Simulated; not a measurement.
# Y3NbO: a trial structure relaxed

Where does this trial cell of Y3NbO go when cell and atoms are let free?

Program: an electronic-structure code. Level of theory: DFT PBE, scalar-relativistic, plane waves, PAW. These are calculated values, not measurements.

1 further run of the same task is left out (set aside as unsound or not needed).

## (1) The structure to begin with

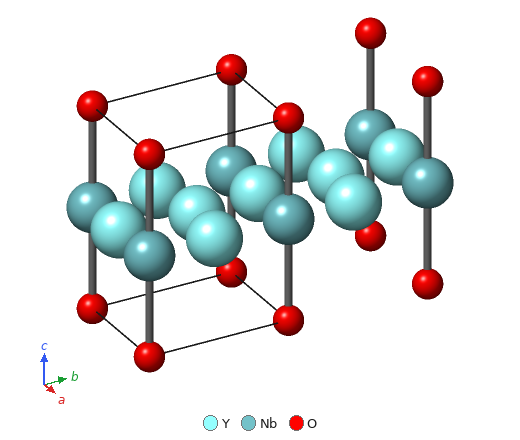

Start, viewed slightly off an axis; yttrium light teal, niobium teal, oxygen red. 1×2×1 cells are drawn. Atoms on the faces are drawn again on the opposite ones.

Structure file:

```
CELL_PARAMETERS angstrom
5.03236 0.00000 0.00000
-2.51618 4.35816 0.00000
0.00000 0.00000 5.21031
ATOMIC_POSITIONS crystal
Y 0.46718 0.00000 0.50000
Y 0.00000 0.46718 0.50000
Y 0.53282 0.53282 0.50000
Nb 0.00000 0.00000 0.50000
O 0.00000 0.00000 0.00000
```

Recipe of the guess: random cell by space group and Wyckoff sites (P-62m, No. 189). Lengths come from tabulated atomic sizes and are only a guess.

## (2) A first look at the guess

File input.yaml:

```yaml
crystal:
  lattice:
    - [5.03236411, 0.0, 0.0]
    - [-2.51618205, 4.35815516, 0.0]
    - [0.0, 0.0, 5.21031114]
  atoms:
    - { symbol: "Y", position: [0.46717885, 0.0, 0.5] }
    - { symbol: "Y", position: [0.0, 0.46717885, 0.5] }
    - { symbol: "Y", position: [0.53282115, 0.53282115, 0.5] }
    - { symbol: Nb, position: [0.0, 0.0, 0.5] }
    - { symbol: O, position: [0.0, 0.0, 0.0] }
basis:
  ecutwfc: 420
kpoints:
  mp_grid: { grid: [6, 6, 4] }
hamiltonian:
  xc: pbe
scf:
  occupations: { method: gaussian, width: 0.1 }
  lower_state_search: "off"
output:
  forces: true
  stress: true
  eigenvalues: true
```

Run with:

```console
$ dft run input.yaml --threads 1 --pin off --max-ram 2560MiB --backend cpu --events-out ev --progress --plain --runs-dir out
```

The program printed, cut to the lines that bear on the results:

```text
[...]
SCF converged after 9 iterations
Free energy (F): -16650.702701 eV
[...]
E sigma→0 (E₀):  -16650.681076 eV
Entropy (-TS):   -0.043251 eV (-8.650 meV/atom)
Fermi energy:    10.399373 eV
[...]
--- Forces (eV/Å), atoms counted from 1 ---
  atom   1  Y      0.69635135    -0.00000000    -0.00000000
  atom   2  Y     -0.34817568     0.60305796     0.00000000
  atom   3  Y     -0.34817568    -0.60305796     0.00000000
  atom   4  Nb    -0.00000000     0.00000000    -0.00000000
  atom   5  O      0.00000000     0.00000000    -0.00000000
[...]
--- Stress (GPa, compression-positive) ---
       53.586422      -0.000000      -0.000000
       -0.000000      53.586422       0.000000
       -0.000000       0.000000     -17.656921
  P = ⅓ Tr σ = 29.8386 GPa (298.386 kbar)
--- Band table (eV; the first three rows and the last of 21) ---
[...]
```

It took 7 s on 1 thread of Arm Neoverse V2, shared host; peak memory 0.35 GiB.

Read-out: pressure 29.8 GPa, largest force 0.70 eV/Å, gap on this mesh none (metal). A cheap, loose relaxation comes first.

(Continued in part 2 of 3.)
